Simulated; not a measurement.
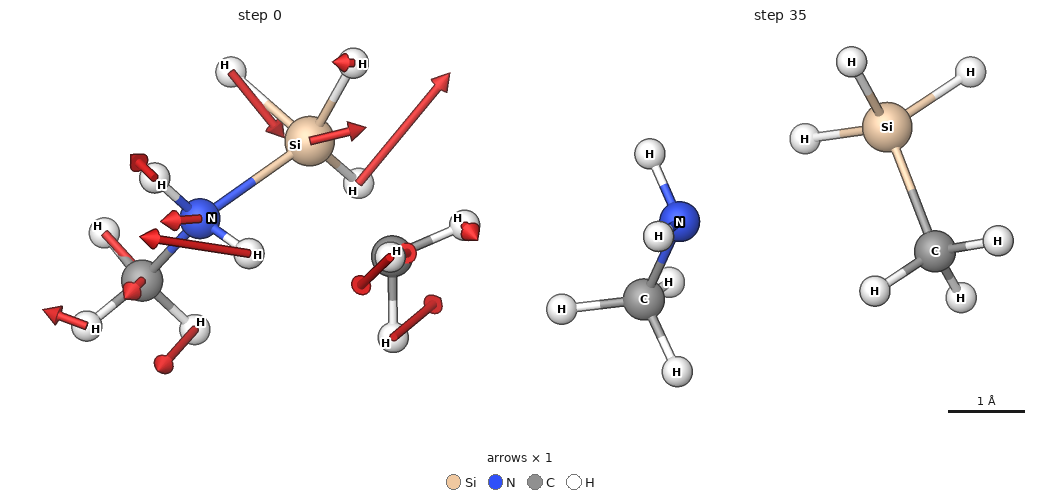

The structure of C2H11NSi (started from a transition state, displaced along its imaginary mode) before (left) and after (right) a relaxation, at one scale. The red arrows give the displacements, at their true length.

The picture is a ball-and-stick view, seen at a tilt.

Theory: RKS PBE0-D4/def2-TZVP. Settings: force threshold 0.005 eV/Å; at most 200 steps.

**Describe what moved and what it gained.**

The atom that moves furthest after the best rigid fit is an H atom (1.97 Å). Largest moves by element: H 1.97 Å, Si 0.79 Å, C 0.72 Å, N 0.66 Å. Near-neighbour distances that change, for instance: H–Si 2.059 → 3.978 Å, N–Si 1.926 → 3.246 Å, C–Si 2.232 → 1.868 Å, H–N 0.913 → 1.012 Å. Bonds break, among them: N–Si (1.93 → 3.25 Å). Among the angles between lasting bonds that change: H–Si–H 125.4° → 107.0°, H–Si–H 97.6° → 109.2°, H–Si–H 97.3° → 106.5°. After 34 accepted moves (35 points after the start) the energy has fallen by 50.0 kcal/mol. Largest force component: 6.1 eV/Å at the start, 0.0042 eV/Å at the end. The line search rejected the trial step at point 29 of the run, counted from 0. The run took 45 s on 8 threads of Arm Neoverse V2, on a shared host.
